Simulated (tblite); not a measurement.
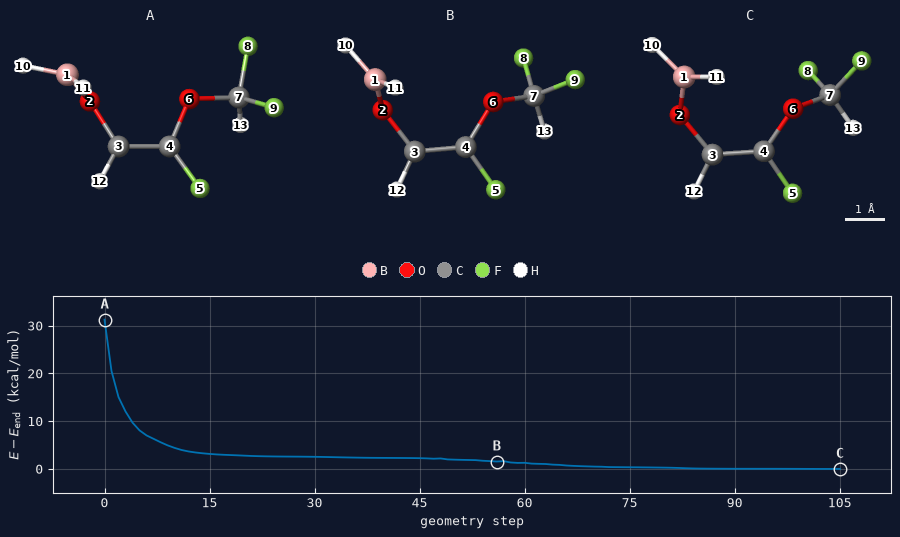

Frames of a relaxation of C3H4BF3O2, marked on the history of the run. Style: ball-and-stick. Shown at a tilt.

These are results of GFN2-xTB geometry optimisation, gas phase in tblite 0.8.0, not measurements. 

Q: Describe the path.

A: The energy falls by 31.3 kcal/mol in 105 geometry steps. The atom that moves furthest after the best rigid fit is F9 (1.25 Å). Largest moves by element: F 1.25 Å, H 0.96 Å, O 0.82 Å, C 0.49 Å, B 0.44 Å. Near-neighbour distances that change, for instance: B1–O2 1.506 → 1.335 Å, C7–F9 1.393 → 1.333 Å, O2–C3 1.394 → 1.343 Å, C4–O6 1.406 → 1.360 Å. Among the angles between lasting bonds that change: C3–C4–O6 115.1° → 126.7°, B1–O2–C3 117.1° → 128.3°, F5–C4–O6 122.1° → 113.4°. Among other motions, groups turn about O6–C7 by about 100°, O2–C3 by about 75°, C4–O6 by about 35°. From step 0 to 56: H10 moves most (0.79 Å), energy −29.7 kcal/mol. From step 56 to 105: H11 moves most (0.67 Å), energy −1.56 kcal/mol.

```
step  E − E(0), kcal/mol
   0                0.00
   1              -10.77
   2              -16.23
   3              -19.24
   4              -21.58
   5              -23.20
   6              -24.25
   7              -24.97
   8              -25.68
   9              -26.33
  10              -26.87
  15              -28.13
  20              -28.50
  25              -28.68
  30              -28.74
  35              -28.88
  40              -28.97
  45              -29.02
  50              -29.33
  55              -29.64
  60              -29.99
  65              -30.43
  70              -30.79
  75              -30.93
  80              -31.01
  85              -31.20
  90              -31.24
  95              -31.25
 100              -31.27
 105              -31.28
```

Cost: the GFN2-xTB geometry optimisation behind this (13 atoms in its input) took 0.94 s on one thread of Arm Neoverse N1, with a peak memory of 0.18 GiB. The host was shared with other jobs.
